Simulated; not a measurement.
# doublet SnSe+ at 6 levels

Aim: a comparison of 6 runs (U-r2SCAN/STO-3G, U-r2SCAN0/STO-3G, UB2PLYP/STO-3G, UB3LYP/STO-3G, USVWN5/STO-3G, UBCCD(T)/STO-3G) of doublet SnSe+. 

The calculation is run with an electronic-structure code.

57 further runs of the same task are left out: 19 that didn't finish, 38 set aside as unsound or not needed.

## (1) The system as given

SnSe+: 2 atoms, total charge +1, spin state doublet. As SMILES of the parent species, `[Se][Sn]`. The coordinates come from a PBE0-D4/def2-TZVP relaxation. That shape belongs to the parent species and isn't relaxed for this state.

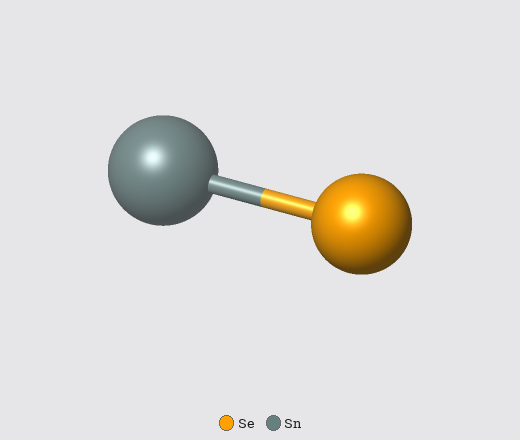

The structure, seen from a chosen angle (selenium orange, tin teal).

## (2) A single-point energy at U-r2SCAN/STO-3G (run 1)

The input, run.yaml:

```yaml
crystal:
  periodic: [false, false, false]
  atoms:
    - symbol: Se
      position_ang: [0.000000, -0.000000, 0.006530]
    - symbol: Sn
      position_ang: [-0.000000, 0.000000, 2.331810]
basis:
  gaussian:
    orbitals: STO-3G
hamiltonian:
  xc: {name: r2SCAN}
accuracy: high
magnetization:
  spin_polarized: true
  initial_magnetization: 1
total_charge: 1
```

The run is started by

```console
$ dft run run.yaml --threads 1 --pin off --max-ram 3480MiB --events-out events.jsonl --progress --plain --runs-dir runs
```

What it wrote:

```text
Warning: RAYON_NUM_THREADS=1 ignored (pool sized by the plan → 1); use --threads N
Functional definition: r2SCAN
  name "r2SCAN"
  parameter k0 = 0.174
  parameter k1 = 0.065
  parameter a1 = 4.9479
  exchange = r2scan_x(k0 = k0, k1 = k1, a1 = a1)
  correlation = r2scan_c
711 factors; integrals over basis functions are off by at most 1.8e-8 eV
mean field evaluation 1: about -226940.3444 eV, gradient 2.3e1 eV
mean field evaluation 2: about -226861.8466 eV, gradient 6.3e1 eV
mean field evaluation 4: about -226949.4976 eV, gradient 3.7e0 eV
mean field evaluation 8: about -226949.6539 eV, gradient 2.8e-1 eV
mean field evaluation 16: about -226949.6549 eV, gradient 1.7e-4 eV
mean field evaluation 32: about -226949.2810 eV, gradient 1.9e-3 eV
mean field -226949.65489817 eV, -8340.2459855067 hartree, gradient 5.7e-9 eV, S^2 0.770259; 6 other end points of the search recorded, 0 dependent functions left out
reference -226949.65489883 eV, -8340.2459855308 hartree; 42, 41 occupied and 3, 4 virtual orbitals, 711 factors
Total energy: -226949.65489883 eV, -8340.2459855308 hartree
```

Wall time 24 s (1 thread of Arm Neoverse V1, shared host); peak memory 0.25 GiB.

## (3) The energy at U-r2SCAN0/STO-3G (run 2)

The input, molecule.yaml:

```yaml
crystal:
  periodic: [false, false, false]
  atoms:
    - {symbol: Se, position_ang: [0.000000, -0.000000, 0.006530]}
    - {symbol: Sn, position_ang: [-0.000000, 0.000000, 2.331810]}
basis:
  gaussian:
    orbitals: STO-3G
total_charge: 1
magnetization:
  spin_polarized: true
  initial_magnetization: 1
hamiltonian:
  xc: {name: r2SCAN0}
accuracy: high
```

The run is started by

```console
$ dft run molecule.yaml --threads 1 --pin off --max-ram 3480MiB --events-out events.jsonl --progress --plain --runs-dir runs
```

What it wrote:

```text
Warning: RAYON_NUM_THREADS=1 ignored (pool sized by the plan → 1); use --threads N
Functional definition: r2SCAN0
  name "r2SCAN0"
  parameter a = 0.25
[... 3 set-up lines as earlier in the session ...]
  exchange = (1 - a)*r2scan_x(k0 = k0, k1 = k1, a1 = a1) + a*exact_x
[... 1 set-up line as earlier in the session ...]
711 factors; integrals over basis functions are off by at most 1.8e-8 eV
mean field evaluation 1: about -226945.8701 eV, gradient 2.2e1 eV
mean field evaluation 2: about -226880.9637 eV, gradient 6.5e1 eV
mean field evaluation 4: about -226954.2599 eV, gradient 1.4e0 eV
mean field evaluation 8: about -226954.3041 eV, gradient 1.2e-1 eV
mean field evaluation 16: about -226954.3043 eV, gradient 1.7e-5 eV
mean field evaluation 32: about -226953.2676 eV, gradient 5.1e0 eV
mean field -226954.30428142 eV, -8340.4168471894 hartree, gradient 5.6e-8 eV, S^2 0.783853; 3 other end points of the search recorded, 0 dependent functions left out
reference -226954.30428192 eV, -8340.4168472080 hartree; 42, 41 occupied and 3, 4 virtual orbitals, 711 factors
Total energy: -226954.30428192 eV, -8340.4168472080 hartree
```

Run time: 16 s. Hardware: 1 thread of Arm Neoverse V1, shared host; peak memory 0.31 GiB.

Runs 3 to 4 aren't shown in full; the table further down has their settings and results.

## (4) The energy at USVWN5/STO-3G (run 5)

The input, run.yaml:

```yaml
crystal:
  periodic: [false, false, false]
  atoms:
    - {symbol: Se, position_ang: [0.000000, -0.000000, 0.006530]}
    - {symbol: Sn, position_ang: [-0.000000, 0.000000, 2.331810]}
basis:
  gaussian: {orbitals: STO-3G}
total_charge: 1
magnetization: {spin_polarized: true, initial_magnetization: 1}
hamiltonian: {xc: {name: SVWN5}}
accuracy: high
```

The run is started by

```console
$ dft run run.yaml --threads 1 --pin off --max-ram 3480MiB --events-out events.jsonl --progress --plain --runs-dir runs
```

What it wrote:

```text
Warning: RAYON_NUM_THREADS=1 ignored (pool sized by the plan → 1); use --threads N
Functional definition: SVWN5
  name "SVWN5"
  exchange = slater_x
  correlation = vwn5_c
711 factors; integrals over basis functions are off by at most 1.8e-8 eV
mean field evaluation 1: about -226677.7349 eV, gradient 2.4e1 eV
mean field evaluation 2: about -226593.3885 eV, gradient 6.3e1 eV
mean field evaluation 4: about -226687.0041 eV, gradient 7.7e0 eV
mean field evaluation 8: about -226687.6050 eV, gradient 5.5e-2 eV
mean field evaluation 16: about -226687.6050 eV, gradient 4.0e-6 eV
mean field evaluation 32: about -226686.3618 eV, gradient 8.2e0 eV
mean field -226687.60502230 eV, -8330.6158301923 hartree, gradient 1.3e-8 eV, S^2 0.754814; 4 other end points of the search recorded, 0 dependent functions left out
reference -226687.60502397 eV, -8330.6158302536 hartree; 42, 41 occupied and 3, 4 virtual orbitals, 711 factors
Total energy: -226687.60502397 eV, -8330.6158302536 hartree
```

Wall time 3.6 s (1 thread of Arm Neoverse V1, shared host); peak memory 0.12 GiB.

## (5) The energy at UBCCD(T)/STO-3G (run 6)

The input, input.yaml:

```yaml
crystal:
  periodic: [false, false, false]
  atoms:
    - {symbol: Se, position_ang: [0.000000, -0.000000, 0.006530]}
    - {symbol: Sn, position_ang: [-0.000000, 0.000000, 2.331810]}
basis:
  gaussian:
    orbitals: STO-3G
total_charge: 1
magnetization:
  spin_polarized: true
  initial_magnetization: 1
correlation:
  method: bccd_t
  frozen_orbitals: {Se: 9, Sn: 18}
accuracy: high
scf:
  omitted_lower_state_checks: [cluster_reference, increment]
```

The run is started by

```console
$ dft run input.yaml --threads 1 --pin off --max-ram 3480MiB --events-out events.jsonl --progress --plain --runs-dir runs
```

What it wrote:

```text
Warning: RAYON_NUM_THREADS=1 ignored (pool sized by the plan → 1); use --threads N
[... 23 lines left out ...]
27 core orbitals not correlated: weight in the atoms' cores, before any rotation towards them, 1.000 or more for the frozen orbitals, at most 0.000 for the correlated occupied ones
[... 50 lines left out ...]
Total energy: -226854.26628427 eV, -8336.7405186024 hartree
Checks for a lower state left out: cluster_reference, increment
```

Run time: 22 s. Hardware: 1 thread of Arm Neoverse V1, shared host; peak memory 0.17 GiB.

## (6) The series

```tsv
run	level	frozen core orbitals	energy (Eh)	⟨S²⟩	wall time
1	U-r2SCAN/STO-3G	–	-8340.245986	0.770	24 s
2	U-r2SCAN0/STO-3G	–	-8340.416847	0.784	16 s
3	UB2PLYP/STO-3G	27	-8339.197074	0.795	19 s
4	UB3LYP/STO-3G	–	-8339.954085	0.757	8.7 s
5	USVWN5/STO-3G	–	-8330.615830	0.755	3.6 s
6	UBCCD(T)/STO-3G	27	-8336.740519	0.978	22 s
```

## (7) What came out

| quantity | value |
| --- | --- |
| run 6: total energy | -8336.74052 Eh |
| run 6: correlation energy (27 core orbitals frozen) | -52.8 mEh |
| run 6: (T) correction | -3.37 mEh |
| run 6: ⟨S²⟩ of the reference determinant | 0.978 |

**Reading.** Totals of different functionals can't be ranked against each other. In runs 1, 2, 3, 4, 5, 6 the basis is minimal, so the values are rough. In runs 1, 2, 3, 4, 5, 6 relativity is left out where basis or elements ask for it. Spin contamination of the reference: run 6 ⟨S²⟩ = 0.98. All runs together took 93 s, the longest 24 s.
